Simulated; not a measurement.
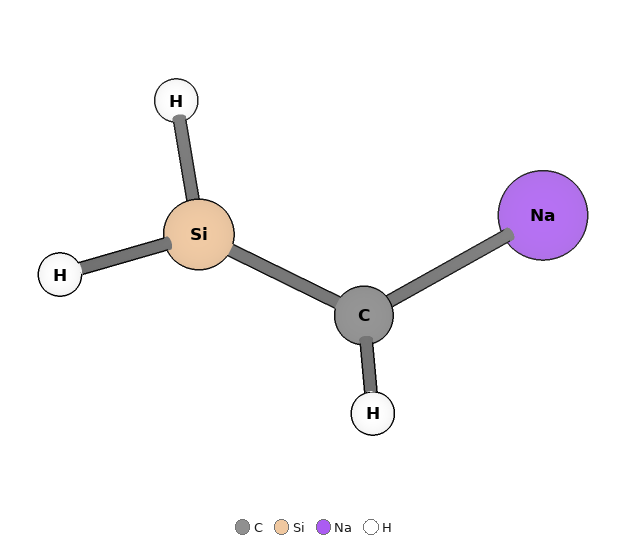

The computed structure is the end point of a PBE-D4/def2-SVP optimisation. No frequency run is at hand to confirm it as a minimum. Level of theory: RKS PBE-D4/def2-SVP.

Question: What is the dipole moment?

Answer: 6.50 D.

Time and hardware: the run behind this (6 atoms in its input) took 9 s of wall time on 2 threads of Arm Neoverse V1. The host was shared, and the program was a development build.
